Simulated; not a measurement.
**Single-point calculation, with input and output: C2H7P**

C2H7P (dimethylphosphine), computed with CCSD(T)/ANO-RCC-MB, RHF, sfX2C.

The geometry comes from this level: PBE0-D4/def2-TZVP.

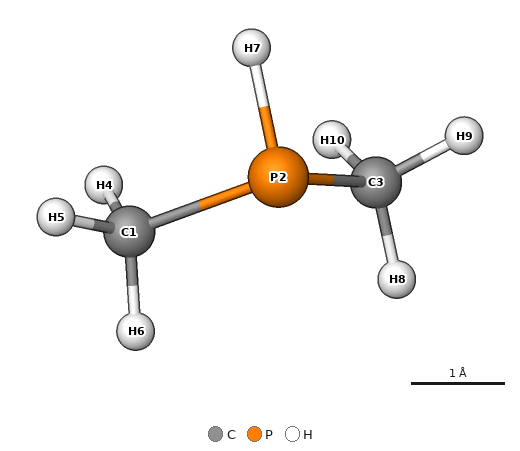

**Figure 1.** The input geometry (ball-and-stick view, seen at a tilt; atoms are numbered from 1 in the order of the input). Bond lengths as drawn: C–H 1.09 Å, C–P 1.84 Å and H–P 1.42 Å.

Input file:
```yaml
crystal:
  periodic: [false, false, false]
  atoms:
    - {symbol: C, position_ang: [-0.939890, 0.562750, -0.912230]}
    - {symbol: P, position_ang: [0.641740, 0.851990, -0.010090]}
    - {symbol: C, position_ang: [0.649850, -0.610720, 1.112180]}
    - {symbol: H, position_ang: [-1.045210, -0.461770, -1.274720]}
    - {symbol: H, position_ang: [-1.003490, 1.248870, -1.759000]}
    - {symbol: H, position_ang: [-1.773550, 0.787080, -0.243020]}
    - {symbol: H, position_ang: [1.509100, 0.316840, -1.001430]}
    - {symbol: H, position_ang: [-0.090800, -0.454900, 1.899770]}
    - {symbol: H, position_ang: [1.627440, -0.693200, 1.591080]}
    - {symbol: H, position_ang: [0.424820, -1.546950, 0.597430]}
basis:
  gaussian:
    orbitals: ANO-RCC-MB.json
scf:
  omitted_lower_state_checks: [cluster_reference, increment]
total_charge: 0
magnetization:
  spin_polarized: false
correlation:
  method: ccsd_t
  frozen_orbitals: {C: 1, H: 0, P: 5}
```

Command:
```bash
dft run job.yaml --threads 1 --pin off --max-ram 3480MiB --events-out events.jsonl --progress --plain --runs-dir runs
```

What the program printed:
```
Functional definition: HF
  name "HF"
  exchange = exact_x
  correlation = 0
these checks for a lower state are left out or cut short: cluster_reference, increment
388 factors; integrals over basis functions are off by at most 3.3e-5 eV
mean field evaluation 1: about -11461.5302 eV, gradient 8.3e0 eV
mean field evaluation 2: about -11461.6557 eV, gradient 8.3e0 eV
mean field evaluation 4: about -11461.9915 eV, gradient 5.7e-1 eV
mean field evaluation 8: about -11461.9929 eV, gradient 5.7e-7 eV
mean field -11461.99294081 eV, -421.2204713570 hartree, gradient 2.3e-6 eV, S^2 0.000000; 0 other end points of the search recorded, 0 dependent functions left out
7 core orbitals not correlated: weight in the atoms' cores, before any rotation towards them, 1.000 or more for the frozen orbitals, at most 0.000 for the correlated occupied ones
reference -11461.99294081 eV, -421.2204713570 hartree; 10, 10 occupied and 9, 9 virtual orbitals, 388 factors
second order -3.68284226 eV of doubles, -0.00000000 eV of singles
cycle   1  -4.48614672 eV  change   -8.0e-1 eV  update   6.7e-2
cycle   2  -4.87146800 eV  change   -3.9e-1 eV  update   2.6e-2
cycle   3  -4.89237548 eV  change   -2.1e-2 eV  update   4.6e-3
cycle   4  -4.89452349 eV  change   -2.1e-3 eV  update   1.3e-3
cycle   5  -4.89409657 eV  change    4.3e-4 eV  update   3.2e-4
cycle   6  -4.89397882 eV  change    1.2e-4 eV  update   8.1e-5
cycle   7  -4.89396863 eV  change    1.0e-5 eV  update   2.4e-5
perturbative correction -0.02700998 eV, -0.0009925984 hartree
Total energy: -11466.91391942 eV, -421.4013139851 hartree
Relativity: scalar
Checks for a lower state left out: cluster_reference, increment
```

Key numbers:

```tsv
quantity	value
outcome	converged
total energy	−421.401314 hartree
SCF energy	−421.220471 hartree
MP2 energy	−421.355813 hartree
CCSD energy	−421.400321 hartree
correlation energy	−0.180843 hartree
(T) correction	−0.000993 hartree
basis functions	26
T1 diagnostic	0.004
SCF solution under orbital rotations	stable
hardware	1 thread of Arm Neoverse V2, 24 GiB of memory available, shared host
wall time	1.7 s
peak memory	0.083 GiB
```
